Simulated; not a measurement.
## Run report: GaH₅O₃, geometry relaxation

GaH₅O₃, computed with RKS BLYP-D4/def2-SVP.

The input holds or restrains some coordinates. It belongs to a series of runs on one base structure; here: pulled along the bonds that form and break, towards end A.

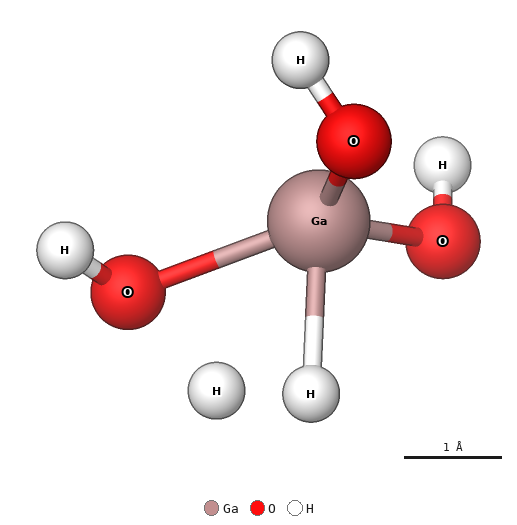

*The starting structure (ball-and-stick view, seen at a tilt). Sticks mark near contacts.*

Bond lengths as drawn: Ga–H 1.87 Å, Ga–O 1.79 to 2.14 Å and H–O 1.01 Å.

### Input file
```yaml
crystal:
  periodic: [false, false, false]
  atoms:
    - { symbol: Ga, position_ang: [0.0, 0.0, 0.0] }
    - { symbol: O, position_ang: [0.0, 0.0, 2.14] }
    - { symbol: H, position_ang: [-0.9095, -0.2814, 2.4771] }
    - { symbol: O, position_ang: [1.5501, 0.0, -0.895] }
    - { symbol: H, position_ang: [1.85, -0.9519, -1.0499] }
    - { symbol: O, position_ang: [-1.5501, 0.0, -0.895] }
    - { symbol: H, position_ang: [-2.0598, -0.8467, -0.6865] }
    - { symbol: H, position_ang: [0.0838, 1.7726, 0.5897] }
    - { symbol: H, position_ang: [0.0648, 1.3714, 1.5381] }
basis:
  gaussian: { orbitals: def2-SVP }
hamiltonian:
  xc: blyp
  dispersion: d4
relax:
  f_tol: 0.15
  max_steps: 25
  restrain:
    - { distance: [0, 7], at: 2.77, k: 30.0 }
    - { distance: [8, 1], at: 2.21, k: 30.0 }
    - { distance: [0, 1], at: 1.79, k: 30.0 }
    - { distance: [8, 7], at: 0.66, k: 30.0 }
output:
  orbitals: {}
```

Run as:
```bash
dft run input.yaml --threads 2 --pin off --max-ram 3072MiB --backend cpu --events-out ev --progress --plain --runs-dir out
```

### Log
```
The last accepted step is kept in [file] (removed where the run ends without a failure and the disk answers)
Engine: dft, aarch64-unknown-linux-gnu
Functional definition: BLYP
  parameter beta = 0.0042
  parameter a = 0.04918
  parameter b = 0.132
  parameter c = 0.2533
  parameter d = 0.349
  exchange = b88_x(beta = beta)
  correlation = lyp_c(a = a, b = b, c = c, d = d)
1074 factors; their error is unknown
mean field evaluation 1: about -58570.3986 eV, gradient 1.0e2 eV
mean field evaluation 2: about -58440.4233 eV, gradient 2.5e2 eV
mean field evaluation 4: about -58587.3937 eV, gradient 3.3e1 eV
mean field evaluation 8: about -58589.5819 eV, gradient 4.3e-1 eV
mean field evaluation 16: about -58589.5438 eV, gradient 3.6e-5 eV
mean field -58589.54379057 eV, -2153.1260208844 hartree, gradient 3.6e-5 eV, S^2 0.000000; 0 other end points of the search recorded, 0 dependent functions left out
the calculation of the forces begins
reference -58589.54412974 eV, -2153.1260333484 hartree; 30, 30 occupied and 69, 69 virtual orbitals, 1074 factors
relax step   1: F+E_penalty+E_count = -58589.87544098 eV  Δ(F+E_penalty+E_count) = +0.000e0 eV  max|allowed force component| = 1.941e0 eV/Å  E_restraint = 23.62178253 eV  max|allowed force component, restraints' pulls added| = 2.469e1 eV/Å  Δτ_max = 0.0000 Å  (28 SCF iters, accepted)
  distance Ga 0 - H 7 = 1.8700 Å
  distance H 8 - O 1 = 1.4991 Å
  distance Ga 0 - O 1 = 2.1400 Å
  distance H 8 - H 7 = 1.0299 Å
these checks for a lower state are left out or cut short: starts, cluster_reference, orbital_swaps, neighbouring_geometries, increment
1074 factors; their error is unknown
mean field -58590.04867483 eV, -2153.1445750386 hartree, gradient 1.3e-5 eV, S^2 0.000000; 0 other end points of the search recorded, 0 dependent functions left out
[... from here on the field's lines of each further geometry are left out, up to the last ...]
relax step   2: F+E_penalty+E_count = -58590.35967874 eV  Δ(F+E_penalty+E_count) = -4.842e-1 eV  max|allowed force component| = 2.274e0 eV/Å  E_restraint = 9.71448059 eV  max|allowed force component, restraints' pulls added| = 1.594e1 eV/Å  Δτ_max = 0.1949 Å  (36 SCF iters, accepted)
relax step   3: F+E_penalty+E_count = -58590.66521385 eV  Δ(F+E_penalty+E_count) = -3.055e-1 eV  max|allowed force component| = 1.814e0 eV/Å  E_restraint = 1.69965721 eV  max|allowed force component, restraints' pulls added| = 8.269e0 eV/Å  Δτ_max = 0.1946 Å  (34 SCF iters, accepted)
relax step   4: F+E_penalty+E_count = -58590.92787026 eV  Δ(F+E_penalty+E_count) = -2.627e-1 eV  max|allowed force component| = 1.577e0 eV/Å  E_restraint = 0.06666967 eV  max|allowed force component, restraints' pulls added| = 1.425e0 eV/Å  Δτ_max = 0.1984 Å  (31 SCF iters, accepted)
relax step   5: F+E_penalty+E_count = -58591.03377659 eV  Δ(F+E_penalty+E_count) = -1.059e-1 eV  max|allowed force component| = 1.478e0 eV/Å  E_restraint = 0.06581682 eV  max|allowed force component, restraints' pulls added| = 6.660e-1 eV/Å  Δτ_max = 0.2000 Å  (31 SCF iters, accepted)
relax step   6: F+E_penalty+E_count = -58591.09514027 eV  Δ(F+E_penalty+E_count) = -6.136e-2 eV  max|allowed force component| = 1.384e0 eV/Å  E_restraint = 0.07147094 eV  max|allowed force component, restraints' pulls added| = 5.257e-1 eV/Å  Δτ_max = 0.2000 Å  (34 SCF iters, accepted)
relax step   7: F+E_penalty+E_count = -58591.13088380 eV  Δ(F+E_penalty+E_count) = -3.574e-2 eV  max|allowed force component| = 1.568e0 eV/Å  E_restraint = 0.06131051 eV  max|allowed force component, restraints' pulls added| = 2.388e-1 eV/Å  Δτ_max = 0.1997 Å  (34 SCF iters, accepted)
relax step   8: F+E_penalty+E_count = -58591.15541122 eV  Δ(F+E_penalty+E_count) = -2.453e-2 eV  max|allowed force component| = 1.534e0 eV/Å  E_restraint = 0.05971471 eV  max|allowed force component, restraints' pulls added| = 4.529e-1 eV/Å  Δτ_max = 0.1998 Å  (34 SCF iters, accepted)
relax step   9: F+E_penalty+E_count = -58591.21181358 eV  Δ(F+E_penalty+E_count) = -5.640e-2 eV  max|allowed force component| = 1.437e0 eV/Å  E_restraint = 0.06537098 eV  max|allowed force component, restraints' pulls added| = 3.726e-1 eV/Å  Δτ_max = 0.1999 Å  (33 SCF iters, accepted)
relax step  10: F+E_penalty+E_count = -58591.24955188 eV  Δ(F+E_penalty+E_count) = -3.774e-2 eV  max|allowed force component| = 1.495e0 eV/Å  E_restraint = 0.06186227 eV  max|allowed force component, restraints' pulls added| = 1.779e-1 eV/Å  Δτ_max = 0.1995 Å  (34 SCF iters, accepted)
the calculation of the forces begins
reference -58590.95321989 eV, -2153.1778164564 hartree; 30, 30 occupied and 69, 69 virtual orbitals, 1074 factors
relax step  11: F+E_penalty+E_count = -58591.25825454 eV  Δ(F+E_penalty+E_count) = -8.703e-3 eV  max|allowed force component| = 1.487e0 eV/Å  E_restraint = 0.06173536 eV  max|allowed force component, restraints' pulls added| = 2.845e-2 eV/Å  Δτ_max = 0.1508 Å  (35 SCF iters, accepted)
  distance Ga 0 - H 7 = 2.7734 Å
  distance H 8 - O 1 = 2.2172 Å
  distance Ga 0 - O 1 = 1.8026 Å
  distance H 8 - H 7 = 0.7224 Å
1074 factors; their error is unknown
mean field evaluation 96: about -58590.9879 eV, gradient 6.7e-2 eV
```

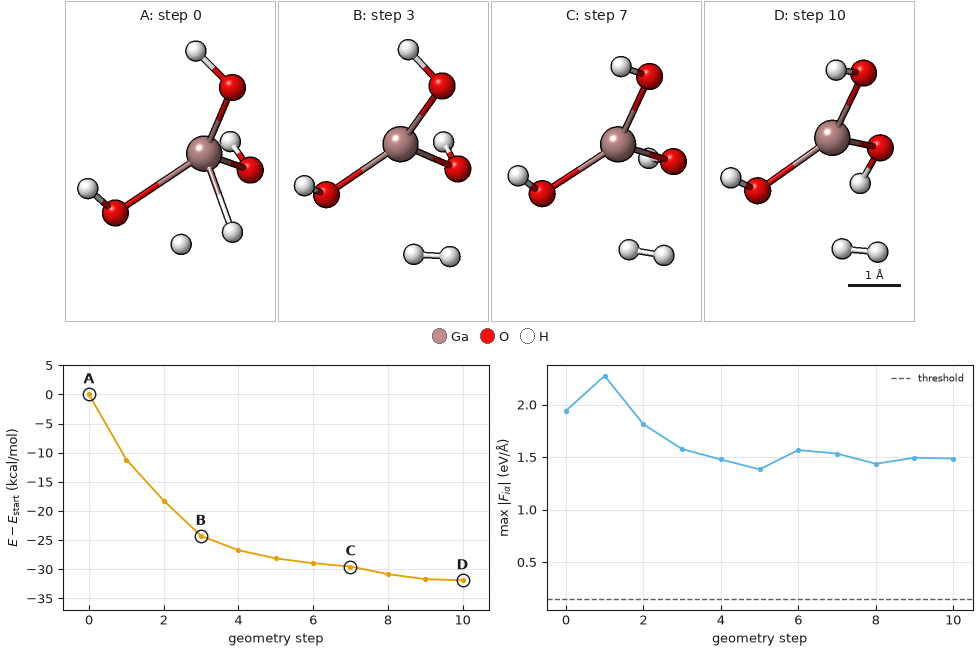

*Frames of the restrained relaxation (ball-and-stick view, seen at a tilt) above the curves, on which the letters mark them (the first geometry is step 0 here and step 1 in the log).*

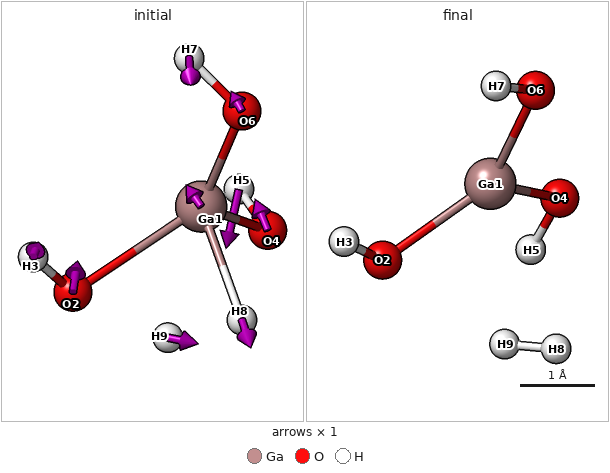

*Before (left) and after (right) the restrained relaxation, at one scale (ball-and-stick view, seen at a tilt). The pink arrows give the displacements, at true length.*

After 10 geometry steps the energy has fallen by 31.9 kcal/mol. Largest force component: 1.9 eV/Å at the start, 1.5 eV/Å at the end. H5 moves most after the best rigid fit: 0.84 Å. By element the largest moves are H 0.84 Å, O 0.58 Å, Ga 0.40 Å. Among the contacts that change: Ga1–H8 1.870 → 2.773 Å, Ga1–O2 2.140 → 1.803 Å, H8–H9 1.030 → 0.722 Å, O2–H3 1.010 → 0.977 Å. New bonds form: H8–H9 (1.03 → 0.72 Å). Among the angles that change: O2–Ga1–O6 120.0° → 125.9°, O4–Ga1–O6 120.0° → 115.6°, Ga1–O6–H7 109.5° → 112.5°. (Atoms are counted from 1 in the order of the input.)

```
mean field -58590.95289473 eV, -2153.1778045072 hartree, gradient 2.4e-5 eV, S^2 0.000000; 1 other end points of the search recorded, 0 dependent functions left out
the calculation of the forces begins
reference -58590.95321989 eV, -2153.1778164564 hartree; 30, 30 occupied and 69, 69 virtual orbitals, 1074 factors
Total energy: -58591.25857970 eV, -2153.1890382225 hartree
Atom 0 at    -0.066246    -0.390969    -0.033649 Å, force    -0.052434    -0.082672    -0.395332 eV/Å
Atom 1 at     0.102637    -0.449441     1.760034 Å, force     0.029440    -0.219480     0.416728 eV/Å
Atom 2 at    -0.750275    -0.538183     2.228325 Å, force     0.010059     0.008737    -0.001233 eV/Å
Atom 3 at     1.421443    -0.452687    -1.037555 Å, force    -0.008011     0.028450    -0.011747 eV/Å
Atom 4 at     2.217812    -0.502000    -0.474502 Å, force     0.015096    -0.018623     0.014808 eV/Å
Atom 5 at    -1.618401    -0.307398    -0.947330 Å, force    -0.003839    -0.002739     0.000547 eV/Å
Atom 6 at    -2.396483    -0.262875    -0.359108 Å, force    -0.000207    -0.008279    -0.003588 eV/Å
Atom 7 at     0.039031     2.252067     0.800160 Å, force    -0.099506     1.486889    -1.211428 eV/Å
Atom 8 at     0.079782     1.715486     1.282126 Å, force     0.109402    -1.192283     1.191245 eV/Å
Dipole moment:    -0.273440     0.000450     0.535723 e Å
```

### Trajectory as extended XYZ (Å, eV, eV/Å), 11 frames, from step=1 to step=11
```
9
Properties=species:S:1:pos:R:3:forces:R:3 step=1 energy=-58589.87544
Ga    0.0000    0.0000    0.0000    0.1848   0.9020   1.9413
O     0.0000    0.0000    2.1400   -0.8781  -0.4301  -1.1550
H    -0.9095   -0.2814    2.4771    1.0140   0.4520  -0.3499
O     1.5501    0.0000   -0.8950    0.8829  -1.6826  -0.1953
H     1.8500   -0.9519   -1.0499   -0.2492   1.2932   0.0887
O    -1.5501    0.0000   -0.8950   -1.2683  -1.5773   0.2322
H    -2.0598   -0.8467   -0.6865    0.4671   1.1792  -0.3706
H     0.0838    1.7726    0.5897    0.0917   0.1453   1.3370
H     0.0648    1.3714    1.5381   -0.2449  -0.2817  -1.5283
9
Properties=species:S:1:pos:R:3:forces:R:3 step=2 energy=-58590.35968
Ga   -0.0041   -0.1563    0.0360    0.0821   0.7335   2.2742
O    -0.0042   -0.1162    2.0933   -0.4910  -0.8422  -1.5074
H    -0.9099   -0.2815    2.4773    0.6044   0.0208  -0.4715
O     1.5472   -0.0137   -0.8886    0.1449  -0.9822   0.1765
H     1.8536   -0.9457   -1.0527    0.0312   0.7026  -0.0137
O    -1.5516   -0.0125   -0.8872   -0.4622  -0.9538   0.2153
H    -2.0632   -0.8415   -0.6912    0.0142   0.6394  -0.2218
H     0.0922    1.9298    0.7046    0.0601   0.2087   0.4805
H     0.0693    1.5017    1.4270    0.0163   0.4731  -0.9322
9
Properties=species:S:1:pos:R:3:forces:R:3 step=3 energy=-58590.66521
Ga   -0.0122   -0.3262    0.1000    0.0952   1.2468   1.0382
O    -0.0104   -0.2665    2.0205   -0.4447  -0.6821  -0.9230
H    -0.9053   -0.2893    2.4631    0.6687  -0.0661  -0.6941
O     1.5323   -0.0260   -0.8728   -0.5621  -0.8347   0.6659
H     1.8579   -0.9380   -1.0543    0.2687   0.3168  -0.1465
O    -1.5432   -0.0252   -0.8770    0.2958  -0.7551   0.4652
H    -2.0704   -0.8343   -0.6943   -0.3784   0.2432  -0.1889
H     0.0987    2.0841    0.7691    0.0793   1.5307  -1.8136
H     0.0819    1.6855    1.3642   -0.0226  -0.9994   1.5968
9
Properties=species:S:1:pos:R:3:forces:R:3 step=4 energy=-58590.92787
Ga   -0.0234   -0.3715    0.1353    0.0918   0.9754  -0.9464
O     0.0025   -0.3656    1.9275   -0.5201  -0.3880   0.9087
H    -0.8821   -0.3043    2.3773    0.6335  -0.0927  -0.5036
O     1.5145   -0.0704   -0.8185   -0.3046  -0.6473   0.4404
H     1.8721   -0.9554   -1.0524    0.1507   0.2618  -0.0784
O    -1.5348   -0.0803   -0.8674    0.1922  -0.6152   0.3812
H    -2.1176   -0.8471   -0.6803   -0.2718   0.2052  -0.1257
H     0.1075    2.2710    0.8353    0.0515   1.5718  -1.5768
H     0.0907    1.7876    1.3616   -0.0231  -1.2710   1.5006
9
Properties=species:S:1:pos:R:3:forces:R:3 step=5 energy=-58591.03378
Ga    0.0216   -0.2888    0.0948   -0.0190   0.3045  -0.7081
O     0.0594   -0.3673    1.8886   -0.3788  -0.3132   0.7289
H    -0.8238   -0.3129    2.3318    0.4757  -0.0381  -0.3774
O     1.5735   -0.1768   -0.8457   -0.1047  -0.3375   0.2449
H     1.8777   -1.0893   -1.0482    0.0473   0.2661  -0.0047
O    -1.4965   -0.0764   -0.8985   -0.0179  -0.4670   0.2777
H    -2.1370   -0.7687   -0.6186   -0.0340   0.2938  -0.0961
H    -0.0615    2.3391    0.9175   -0.1835   1.4784  -1.2364
H     0.0160    1.8050    1.3967    0.2150  -1.1869   1.1713
9
Properties=species:S:1:pos:R:3:forces:R:3 step=6 energy=-58591.09514
Ga   -0.0097   -0.2712    0.0824    0.0269   0.0831  -0.5265
O     0.0090   -0.3576    1.8808   -0.5134  -0.4118   0.6100
H    -0.8923   -0.4902    2.2695    0.5257   0.1418  -0.2294
O     1.5613   -0.1035   -0.7927    0.0514  -0.1968   0.0293
H     1.9610   -0.9815   -0.9733   -0.0620   0.2151   0.0390
O    -1.5312   -0.1742   -0.9072   -0.2540  -0.4506   0.2813
H    -2.2386   -0.7173   -0.4822    0.2159   0.3579  -0.2082
H     0.0673    2.3804    0.8672   -0.0505   1.3837  -0.9936
H     0.1026    1.7791    1.2740    0.0600  -1.1225   0.9980
9
Properties=species:S:1:pos:R:3:forces:R:3 step=7 energy=-58591.13088
Ga   -0.0224   -0.2986    0.0250   -0.0007  -0.0479  -0.3259
O     0.0010   -0.4147    1.8232   -0.1127  -0.1781   0.4425
H    -0.8869   -0.3479    2.2307    0.0860  -0.0629  -0.0525
O     1.5583   -0.0675   -0.8065   -0.0226  -0.0519  -0.0541
H     2.0296   -0.9147   -0.9276    0.0176   0.0322   0.0043
O    -1.5405   -0.3665   -0.9600   -0.2164  -0.0678   0.2115
H    -2.3180   -0.5991   -0.4024    0.2388   0.0938  -0.1993
H     0.1007    2.3262    0.9026   -0.0143   1.5677  -1.1273
H     0.1074    1.7468    1.3336    0.0244  -1.2852   1.1007
9
Properties=species:S:1:pos:R:3:forces:R:3 step=8 energy=-58591.15541
Ga    0.0091   -0.3299    0.0561   -0.0709   0.0244  -0.5890
O     0.0516   -0.3867    1.8560    0.0834  -0.2638   0.3540
H    -0.8449   -0.5087    2.2241   -0.0196  -0.0042   0.0736
O     1.4942   -0.1624   -0.9536    0.2324  -0.4529   0.1242
H     2.1333   -0.8969   -0.7943   -0.2316   0.4087   0.0146
O    -1.5149   -0.3293   -0.9147   -0.0994  -0.0134   0.0120
H    -2.3388   -0.4006   -0.3930    0.1009   0.0147   0.0128
H    -0.0026    2.3242    0.8485   -0.1009   1.5342  -1.1663
H     0.0423    1.7544    1.2894    0.1058  -1.2477   1.1640
9
Properties=species:S:1:pos:R:3:forces:R:3 step=9 energy=-58591.21181
Ga   -0.0263   -0.3427   -0.0030    0.0488   0.0044  -0.4736
O     0.0911   -0.4065    1.7958    0.0082  -0.2635   0.3649
H    -0.7825   -0.5413    2.2131    0.0217  -0.0020   0.0413
O     1.4779   -0.2328   -0.9952    0.1189  -0.3726   0.1660
H     2.1861   -0.8084   -0.6229   -0.2382   0.3313  -0.0760
O    -1.5769   -0.3299   -0.9273   -0.1408   0.0168   0.0664
H    -2.3761   -0.3307   -0.3596    0.1790   0.0034  -0.0739
H     0.0016    2.3033    0.8240   -0.0826   1.4368  -1.1449
H     0.0345    1.7531    1.2936    0.0850  -1.1545   1.1298
9
Properties=species:S:1:pos:R:3:forces:R:3 step=10 energy=-58591.24955
Ga   -0.0552   -0.3615   -0.0308   -0.0480  -0.0611  -0.4214
O     0.0997   -0.4329    1.7635    0.0482  -0.2366   0.4157
H    -0.7546   -0.5424    2.2248    0.0073   0.0026  -0.0076
O     1.4402   -0.3402   -1.0303    0.1402  -0.1560   0.1383
H     2.2103   -0.6496   -0.5047   -0.1779   0.1444  -0.1088
O    -1.6117   -0.3169   -0.9426   -0.0033   0.0159   0.0040
H    -2.3938   -0.3023   -0.3573    0.0317   0.0014  -0.0073
H     0.0234    2.2784    0.8131   -0.1139   1.4946  -1.1829
H     0.0709    1.7314    1.2828    0.1156  -1.2052   1.1701
9
Properties=species:S:1:pos:R:3:forces:R:3 step=11 energy=-58591.25826
Ga   -0.0662   -0.3910   -0.0336   -0.0524  -0.0827  -0.3953
O     0.1026   -0.4494    1.7600    0.0294  -0.2195   0.4167
H    -0.7503   -0.5382    2.2283    0.0101   0.0087  -0.0012
O     1.4214   -0.4527   -1.0376   -0.0080   0.0284  -0.0117
H     2.2178   -0.5020   -0.4745    0.0151  -0.0186   0.0148
O    -1.6184   -0.3074   -0.9473   -0.0038  -0.0027   0.0005
H    -2.3965   -0.2629   -0.3591   -0.0002  -0.0083  -0.0036
H     0.0390    2.2521    0.8002   -0.0995   1.4869  -1.2114
H     0.0798    1.7155    1.2821    0.1094  -1.1923   1.1912
```

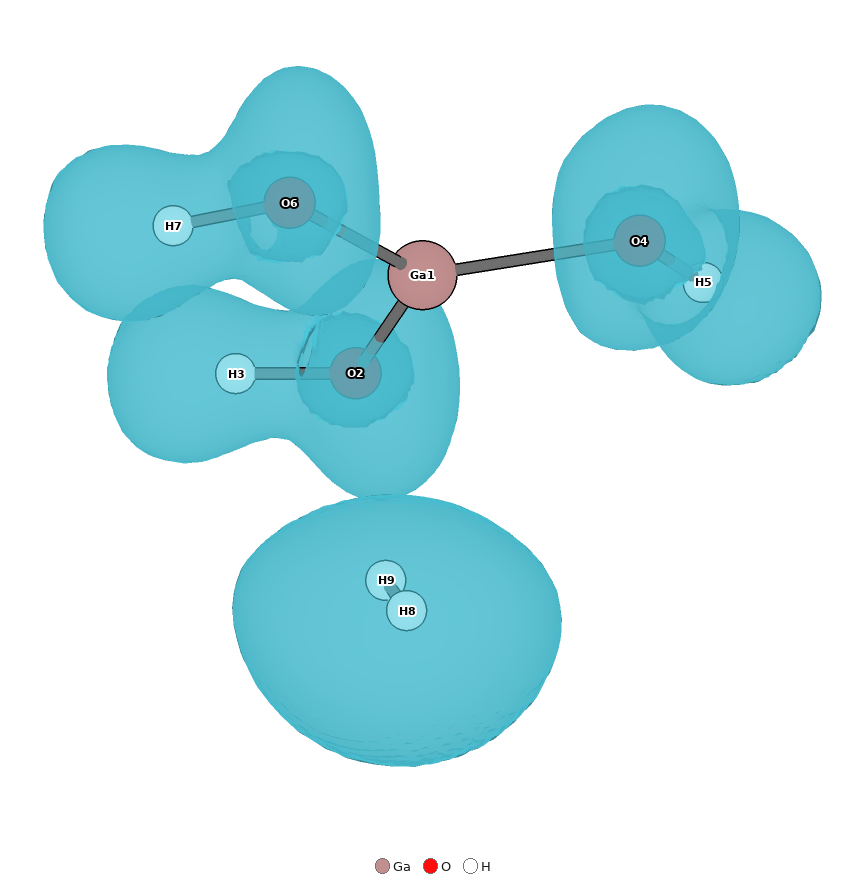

*Isosurface of the ELF at 0.75 (cyan), seen at a tilt. Only the valence region is drawn (cores and ρ < 0.01 e/Å³ removed).*

Along the contacts the grid gives the following. Ga–O (1.80 Å): the ELF peaks at about 0.85 in the valence shell of O, 0.6 Å from its nucleus, and is about 0.25 at the midpoint.

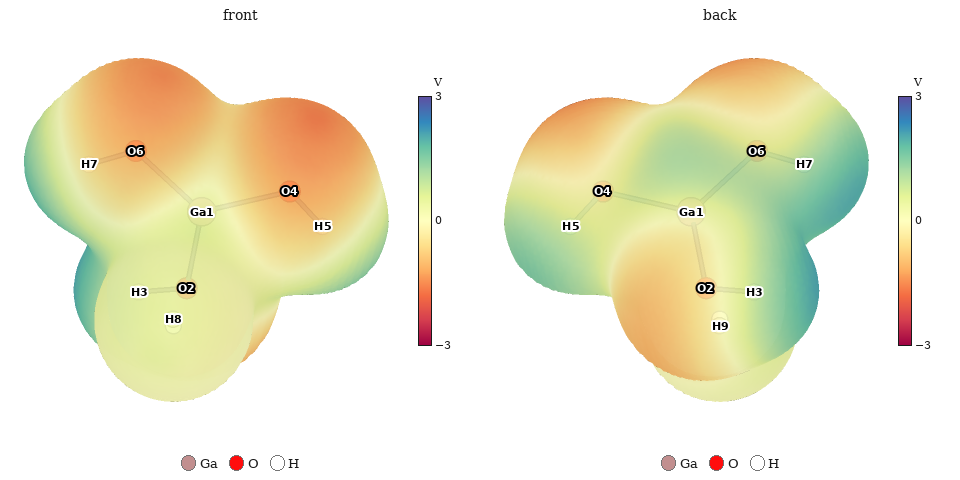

*The electrostatic potential painted on the density surface at 0.001 e/bohr³, seen face on and from behind; red is negative and blue positive.*

A positive charge is drawn to the negative regions and a negative charge to the positive ones.

### Key numbers

```tsv
quantity	value
outcome	converged under the restraints of the input
total energy	−58591.2586 eV
mean-field energy	−58590.9532 eV
largest force (length of the vector) at the end, held atoms and coordinates included	1.920 eV/Å
hardware	2 threads of Arm Neoverse V1, 24 GiB of memory available, shared host
wall time	20 s (CPU time 39 s)
peak memory	0.14 GiB
```
